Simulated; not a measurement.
Run report: BeZnSe2, single-point calculation

System: BeZnSe2 (P3m1, 4 atoms in the cell).
Method: independent-particle optics of PBE bands, plane waves, PAW, no spin polarisation.

The structure was built on a prototype by a generator; it need not be a known phase. The geometry comes from this level: r2SCAN. It belongs to a series of runs on one base structure; here: scissors to the HSE06 direct gap. Figures and captions count atoms from 1; the log counts them from 0 in places.

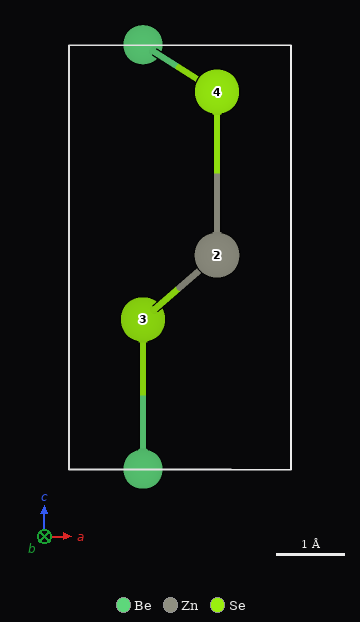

**Figure 1.** The structure as given in the input (ball-and-stick view of the cell of the calculation, along the b axis; atoms are numbered from 1 in the order of the input). An atom can appear more than once, as a periodic image.

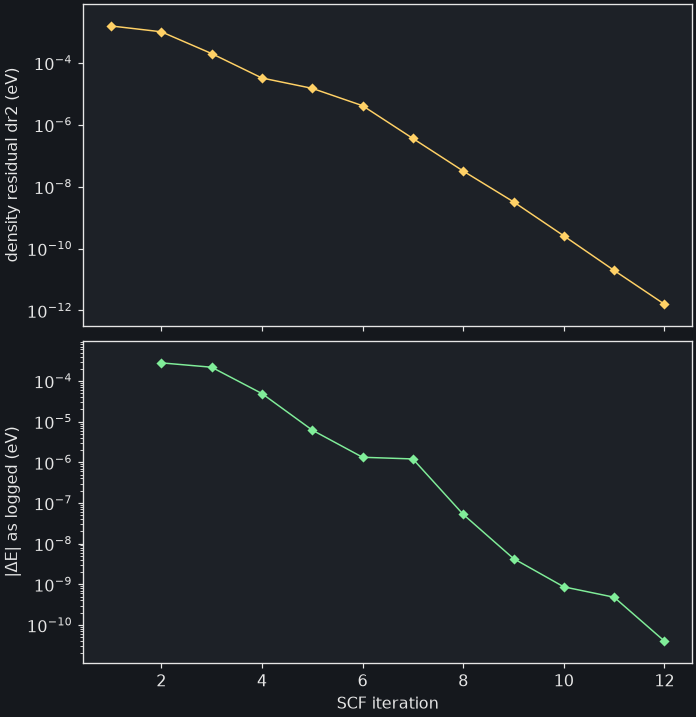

**Figure 2.** Convergence of the self-consistent field: density residual dr2 and size of the energy change against the SCF iteration. The residual falls at every step.

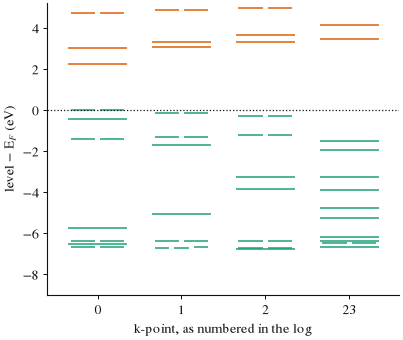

**Figure 3.** Kohn–Sham levels near the Fermi level (dotted) at the few k-points that the log prints; levels within 0.02 eV of each other stand side by side. Among these points the highest filled and lowest empty levels are 2.24 eV apart, which is the gap on the mesh.

The input that produced these results follows, with the program's output.

## Input file
```yaml
crystal:
  lattice:
    - [3.818680696, 0.0, 0.0]
    - [-1.909340348, 3.3070744916, 0.0]
    - [0.0, 0.0, 6.3218915472]
  atoms:
    - { symbol: Be, position: [0.3333333333, 0.6666666667, 0.000858544] }
    - { symbol: Zn, position: [0.6666666667, 0.3333333333, 0.5049777128] }
    - { symbol: Se, position: [0.3333333333, 0.6666666667, 0.3537631869] }
    - { symbol: Se, position: [0.6666666667, 0.3333333333, 0.8904005564] }
kpoints:
  mp_grid: { grid: [6, 6, 4] }
hamiltonian:
  xc: pbe
scf:
  occupations: { method: fixed }
output:
  optics:
    e_range: [0, 14]
    de: 0.05
    sigma: 0.1
    bands: { spectra_wanted_up_to: 14 }
    scissors: 1.122
```

Run as:
```bash
dft run input.yaml --threads 4 --pin off --max-ram 3686MiB --backend cpu --events-out ev --progress --plain --runs-dir out
```

## Log
```
Engine: dft, aarch64-unknown-linux-gnu
Pseudopotentials: kind: paw
Pseudopotential: Be, paw, valence charge 2, recommended cutoff 420 eV (normal), Be.paw
Pseudopotential: Zn, paw, valence charge 12, recommended cutoff 420 eV (normal), Zn.paw
Pseudopotential: Se, paw, valence charge 16, recommended cutoff 420 eV (normal), Se.paw
Functional definition: PBE
  parameter kappa = 0.804
  parameter beta = 0.06672455060314922
  exchange = pbe_x(kappa = kappa, mu = beta*pi^2/3)
  correlation = pbe_c(beta = beta)
Crystal: 4 atoms, lattice volume = 79.837 Å³
Basis set: ecut = 420 eV, 1581 PW (Γ)
Bands: 28, of which v1, the nominal top of the filled ones, is band 23 counted from 1 (22 counted from 0)
Symmetry: 6 space group operations
Space group: P3m1 (ITA 156), of the structure as read, at distance tolerance 4.3e-5 Å
k-points: 24 of 144 (time reversal used)
Non-local potential: Be, projectors of the file, l = 0: 2, l = 1: 2, l = 2: 1
Non-local potential: Zn, projectors of the file, l = 0: 2, l = 1: 2, l = 2: 3, l = 3: 1
Non-local potential: Se, projectors of the file, l = 0: 2, l = 1: 2, l = 2: 3, l = 3: 1
PAW form: soft (Blöchl's): semilocal exchange-correlation on the pseudo side does not see the compensation charge
PAW one-centre angular grid: Be, 110 points (default); XC on 64 Gauss nodes
PAW one-centre angular grid: Zn, 590 points (default); XC on 64 Gauss nodes
PAW one-centre angular grid: Se, 590 points (default); XC on 64 Gauss nodes
Initial density: superposition of atomic densities (neutral atoms: chi_scale 0, normalization atom), corrected by the library's trained network
Initial wavefunctions: pseudopotential atomic-orbital guess
Functional: x = pbe(κ = 0.804, μ = 0.2195149727645171), c = pbe(β = 0.06672455060314922)
SCF iter   1: F=—  HF=-14352.749757 eV  |F-HF|=—  |Δ(HF+E_count)|=         —  Δρ=8.14e-4  dr2=1.56e-3  ethr=1.77e-3  ⟨swp⟩=4.8  Hψ=2619  notcnv=0  defer=56
preconditioner: auto → Resta (q_TF=auto, 2.489 Å⁻¹)  ε∞=4.9  [insulator: Δε(μ)=2.230 eV  Ē_g=10.771 eV  n_scr=22 (ndim 8)  ℏωp=21.2 eV  f_vac=0.055  ε∞_Penn≈4.9]
SCF iter   2: F=—  HF=-14352.749478 eV  |F-HF|=—  |Δ(HF+E_count)|=   2.79e-4  Δρ=6.42e-4  dr2=1.01e-3  ethr=3.39e-6  ⟨swp⟩=2.0  Hψ=1314  notcnv=0  defer=72
SCF iter   3: F=—  HF=-14352.749261 eV  |F-HF|=—  |Δ(HF+E_count)|=   2.18e-4  Δρ=2.49e-4  dr2=2.00e-4  ethr=2.20e-6  ⟨swp⟩=2.0  Hψ=867  notcnv=0  defer=72
SCF iter   4: F=—  HF=-14352.749211 eV  |F-HF|=—  |Δ(HF+E_count)|=   4.91e-5  Δρ=1.48e-4  dr2=3.24e-5  ethr=4.35e-7  ⟨swp⟩=2.0  Hψ=1246  notcnv=0  defer=72
SCF iter   5: F=—  HF=-14352.749205 eV  |F-HF|=—  |Δ(HF+E_count)|=   6.19e-6  Δρ=1.07e-4  dr2=1.50e-5  ethr=7.03e-8  ⟨swp⟩=2.0  Hψ=1197  notcnv=0  defer=26
SCF iter   6: F=—  HF=-14352.749204 eV  |F-HF|=—  |Δ(HF+E_count)|=   1.33e-6  Δρ=8.40e-5  dr2=4.13e-6  ethr=3.27e-8  ⟨swp⟩=2.0  Hψ=912  notcnv=0  defer=26
SCF iter   7: F=—  HF=-14352.749203 eV  |F-HF|=—  |Δ(HF+E_count)|=   1.21e-6  Δρ=1.84e-5  dr2=3.61e-7  ethr=8.99e-9  ⟨swp⟩=2.0  Hψ=926  notcnv=0  defer=26
SCF iter   8: F=—  HF=-14352.749203 eV  |F-HF|=—  |Δ(HF+E_count)|=   5.25e-8  Δρ=4.64e-6  dr2=3.20e-8  ethr=7.86e-10  ⟨swp⟩=2.0  Hψ=1193  notcnv=0  defer=26
SCF iter   9: F=—  HF=-14352.749203 eV  |F-HF|=—  |Δ(HF+E_count)|=   4.29e-9  Δρ=1.80e-6  dr2=3.23e-9  ethr=6.96e-11  ⟨swp⟩=2.0  Hψ=1085  notcnv=0  defer=26
SCF iter  10: F=—  HF=-14352.749203 eV  |F-HF|=—  |Δ(HF+E_count)|=  8.64e-10  Δρ=4.99e-7  dr2=2.57e-10  ethr=7.03e-12  ⟨swp⟩=2.0  Hψ=1093  notcnv=0  defer=26
SCF iter  11: F=—  HF=-14352.749203 eV  |F-HF|=—  |Δ(HF+E_count)|=  4.80e-10  Δρ=1.45e-7  dr2=1.96e-11  ethr=1.00e-12  ⟨swp⟩=2.1  Hψ=914  notcnv=0  defer=26
SCF iter  12: F=-14352.749203 eV  HF=-14352.749203 eV  |F-HF|=3.64e-12  |Δ(HF+E_count)|=  4.00e-11  Δρ=3.56e-8  dr2=1.59e-12  ethr=1.00e-12  ⟨swp⟩=7.9  Hψ=2402  notcnv=0
SCF 1 converged in 12 iterations: F = -14352.749203 eV  dr2 = 1.59e-12
  greatest PAW one-centre occupation: 1.000 electrons in one spin orbital (limit 2), on the Se atom at site 2 (counted from 0), in its partial waves of l = 2
NSCF: frozen V_eff on 24 k-points
Optics k sum: 0 of 24 k-points
Optics k sum: 2 of 24 k-points
Optics k sum: 3 of 24 k-points
Optics k sum: 4 of 24 k-points
Optics k sum: 5 of 24 k-points
Optics k sum: 6 of 24 k-points
Optics k sum: 8 of 24 k-points
Optics k sum: 9 of 24 k-points
Optics k sum: 10 of 24 k-points
Optics k sum: 11 of 24 k-points
Optics k sum: 12 of 24 k-points
Optics k sum: 14 of 24 k-points
Optics k sum: 15 of 24 k-points
Optics k sum: 16 of 24 k-points
Optics k sum: 17 of 24 k-points
Optics k sum: 18 of 24 k-points
Optics k sum: 20 of 24 k-points
Optics k sum: 21 of 24 k-points
Optics k sum: 22 of 24 k-points
Optics k sum: 23 of 24 k-points
Optics k sum: 24 of 24 k-points
Optics k sum: 0 of 24 k-points
Optics k sum: 2 of 24 k-points
Optics k sum: 3 of 24 k-points
Optics k sum: 4 of 24 k-points
Optics k sum: 5 of 24 k-points
Optics k sum: 6 of 24 k-points
Optics k sum: 8 of 24 k-points
Optics k sum: 9 of 24 k-points
Optics k sum: 10 of 24 k-points
Optics k sum: 11 of 24 k-points
Optics k sum: 12 of 24 k-points
Optics k sum: 14 of 24 k-points
Optics k sum: 15 of 24 k-points
Optics k sum: 16 of 24 k-points
Optics k sum: 17 of 24 k-points
Optics k sum: 18 of 24 k-points
Optics k sum: 20 of 24 k-points
Optics k sum: 21 of 24 k-points
Optics k sum: 22 of 24 k-points
Optics k sum: 23 of 24 k-points
Optics k sum: 24 of 24 k-points
output.optics: what the bands over the 47 summed would add to eps1, eps2 and the energy-loss function is held between a lower and an upper bound (7 Lanczos steps). eps1, eps2 and their loss function (loss_summed_bands) are given on every row as the summed bands alone make them. Along an axis, on a row where the two bounds hold the loss function to about 1 % of the greater of itself and 0.5 % of |1/eps|, its cell (loss_completed) is given, with the completed eps1 and eps2 that it is formed of (a cell that is left empty reads nan in the table and null in the record). The two bounds hold it so along every axis on all 281 rows up to 14.000 eV. The run works to bound the rows up to 14.000 eV and no higher ones: a peak of the loss function over that energy may be left empty with no warning. To have the run work for it, set output.optics.bands.spectra_wanted_up_to to a higher energy. perfect_screening_sum, loss_f_sum_n_eff and, beside carriers, perfect_screening_limit are those of loss_summed_bands: over the bounded function the two sums would run over rows that are not all bounded, and lack what the bands left out lay past the top of the energy grid. Bounded is said of the bands left out alone, which are those that the basis at basis.ecutwfc holds: it says nothing of that cutoff, of the k-point mesh, of what the sum inside its cells errs by (eps2_relative_error), of the factors of all_electron_strengths, nor of how far the SCF is converged. The bands left out are taken at the k-points, and what their mean over the points' cells stands off that by is in neither bound: the run's estimate of it, which the test of a row counts in, is 0.02 % of |eps| at the most among the values given; where the mean stood off by over 0.5 % the points' spread read 0.1 to 3 times that
SCF converged after 12 iterations
Free energy (F): -14352.749203 eV
Harris-Foulkes:  -14352.749203 eV  (|F-HF|=3.64e-12)
Internal energy: -14352.749203 eV  (E = F + TS)
E sigma→0 (E₀):  -14352.749203 eV
Fermi energy:    7.095649 eV
--- Per-component energies (eV) ---
  E_band       = -764.415487
  E_kinetic    = 388.633555
  E_local      = -7090.855114  (includes V_loc(G=0)·N_el)
  E_nonlocal   = -574.127478
  E_hartree    = 3369.984608
  E_xc         = -365.574829
  E_vxc        = -269.490960  (∫ρ·V_xc dr)
  E_paw        = -5709.084901  (= ΣΔE_a)
  E_vpaw       = 41.456843  (= ΣTr[D̂ρ^β])
  E_aug_tail   = -0.001565  (compensation charges beyond the density's cutoff)
  E_ewald      = -4371.723479
  E_smearing   = -0.000000  (= −TS)
  E_closure    = 0.000000  (closes the sum)
  Σ components = -14352.749203   (vs F -14352.749203, Δ=0.00e0)
--- Band table (eV; the first three rows and the last of 24) ---
  k-point 0: bands = ["-40.0424", "-40.0360", "-40.0360", "-40.0280", "-40.0280", "-39.8193", "-39.8146", "-39.8146", "-39.8057", "-39.8057", "-6.6464", "-5.6031", "0.4088", "0.4088", "0.5835", "0.7417", "0.7417", "1.3466", "5.6785", "5.6785", "6.6445", "7.0956", "7.0956", "9.3399", "10.1449", "11.8459", "11.8459", "12.4120"]
  k-point 1: bands = ["-40.0424", "-40.0360", "-40.0360", "-40.0280", "-40.0280", "-39.8193", "-39.8146", "-39.8146", "-39.8057", "-39.8057", "-6.5280", "-5.7790", "0.4081", "0.4081", "0.4203", "0.7406", "0.7406", "2.0319", "5.4162", "5.7669", "5.7669", "6.9631", "6.9631", "10.1716", "10.4170", "11.9516", "11.9516", "12.3682"]
  k-point 2: bands = ["-40.0424", "-40.0360", "-40.0360", "-40.0280", "-40.0280", "-39.8193", "-39.8146", "-39.8146", "-39.8057", "-39.8057", "-6.2980", "-6.0643", "0.3389", "0.4075", "0.4075", "0.7395", "0.7395", "3.2392", "3.8652", "5.8775", "5.8775", "6.8097", "6.8097", "10.4124", "10.7663", "12.0839", "12.0839", "12.9747"]
  k-point 23: bands = ["-40.0421", "-40.0361", "-40.0361", "-40.0276", "-40.0276", "-39.8190", "-39.8148", "-39.8147", "-39.8054", "-39.8053", "-5.3648", "-5.3265", "0.4346", "0.6102", "0.6205", "0.7216", "0.9404", "1.8219", "2.3111", "3.1906", "3.8195", "5.1441", "5.6176", "10.5824", "11.2625", "12.7382", "13.0310", "14.5265"]
```

## File optics_head.txt
```
# E[eV]	eps2_xx	eps2_yy	eps2_zz	eps2_xy	eps2_xz	eps2_yz	eps1_xx	eps1_yy	eps1_zz	eps1_xy	eps1_xz	eps1_yz	loss_summed_bands_xx	loss_summed_bands_yy	loss_summed_bands_zz	eps1_completed_xx	eps1_completed_yy	eps1_completed_zz	eps2_completed_xx	eps2_completed_yy	eps2_completed_zz	loss_completed_xx	loss_co
# format = dft-optics/6
# eps_inf(xx yy zz) = 5.882895 5.882895 6.163474
# eps_inf_bands = all
# eps_inf_summed_bands(xx yy zz) = 5.814771 5.814771 6.096100
# eps_inf_completed(xx yy zz) = 5.882895 5.882895 6.163474
# k_sum = mesh_cells
# eps2_relative_error = 0.0007
# eps_inf_relative_error = 0.0040
# f_sum_n_eff(xx yy zz) = 17.181473 17.181473 17.215960 of n_electrons = 46.000000
# f_sum_n_eff_momentum_only(xx yy zz) = 16.255166 16.255166 16.307617
# loss_f_sum_n_eff(xx yy zz) = 19.625082 19.625082 19.730920
# perfect_screening_sum(xx yy zz) = 0.828024 0.828024 0.835961
# perfect_screening_sum_on_rows(xx yy zz) = 0.828024 0.828024 0.835961
# the maxima of the summed bands' own loss function (the loss_summed_bands columns) are measured between the rows too: peak_sampling_summed_bands says what part of their heights the rows count for, and missed_extrema_summed_bands lists those of which they count for under four fifths, the half width
# peak_sampling_summed_bands_xx(least_part_sampled least_sampled_at_ev n_extrema n_missed) = 9.985533e-1 6.5827873194618505 9 0
# peak_sampling_summed_bands_yy(least_part_sampled least_sampled_at_ev n_extrema n_missed) = 9.985533e-1 6.582787319461849 9 0
# peak_sampling_summed_bands_zz(least_part_sampled least_sampled_at_ev n_extrema n_missed) = 9.974045e-1 7.023357158324082 7 0
# peak_sampling_completed and missed_extrema_completed say the same of the loss function that is bounded in the bands left out (the loss_completed columns), of its maxima between two points that are bounded alone
# peak_sampling_completed_xx(least_part_sampled least_sampled_at_ev n_extrema n_missed) = 9.984717e-1 6.582289927768302 9 0
# peak_sampling_completed_yy(least_part_sampled least_sampled_at_ev n_extrema n_missed) = 9.984717e-1 6.582289927768302 9 0
# peak_sampling_completed_zz(least_part_sampled least_sampled_at_ev n_extrema n_missed) = 9.972698e-1 10.926800177882123 7 0
# n_bands = 47
# n_bands_set_by = photon_energy
# the loss_summed_bands columns' heights are not shown to be converged in n_bands (drawn for output.optics.bands)
# valid_up_to_ev = 21.488591
# least_direct_gap_ev = 2.244283e0 at k(fractional) = 0.000000 0.000000 0.000000, k_point = 0, channel = 0, bands = 22 23 (counted from 0)
# evaluated_top_ev = 72.700000
# all_electron_strengths = true
# band_completion = completed
# the eps1, eps2 and loss_summed_bands columns, and eps_inf_summed_bands or eps1_interband_at_0, are the summed bands' own on every row. eps_inf is eps_inf_completed where that is given along all three axes. loss_summed_bands is the loss function of that eps1 and eps2 (beside carriers the total's).
# response = whole
# tolerance = 0.01
# method = lanczos_chains
# lanczos_steps = 7
# chains_run = together
# ended_by = wanted_rows_settled
# boundable_up_to_ev = 21.488591
# wanted_up_to_ev = 14.000000
# the run works to bound the rows up to wanted_up_to_ev and no higher ones, so that a peak of the completed columns over that energy may read nan with no warning: a higher spectra_wanted_up_to under output.optics.bands (a deck at auto types it in the place of auto) has the run work for it too
# change_inside_cells = 0.0002 (estimated)
# the bands left out are taken at the k-points, and what their mean over the points' cells stands off that by is in neither bound: this much, as a part of |eps| at the most among the values given, which the test of a row counts in (under method = linear_solves it holds an estimate of how far a sum a
# bound_at_0(xx yy zz) = bounded bounded bounded
# rows_by_bound_xx(bounded bounds_too_wide limited_by_band_error limited_by_mesh_spread above_boundable_range not_finite) = 281 0 0 0 0 0
# rows_by_bound_yy(bounded bounds_too_wide limited_by_band_error limited_by_mesh_spread above_boundable_range not_finite) = 281 0 0 0 0 0
# rows_by_bound_zz(bounded bounds_too_wide limited_by_band_error limited_by_mesh_spread above_boundable_range not_finite) = 281 0 0 0 0 0
# bounded_ranges_ev_xx = 0.000000-14.000000
# bounded_ranges_ev_yy = 0.000000-14.000000
# bounded_ranges_ev_zz = 0.000000-14.000000
```

## Summary

| quantity | value |
| --- | --- |
| outcome | converged |
| space group (tolerance 0.01 Å) | P3m1 (156) |
| electrons treated | 46 |
| free energy | −14352.7492 eV |
| Fermi energy | 7.096 eV |
| gap on the k-point mesh | 2.24 eV |
| hardware | 4 threads of Arm Neoverse V2, 24 GiB of memory available, shared host |
| wall time | 52 s (CPU time 3.5 min) |
| peak memory | 0.86 GiB |
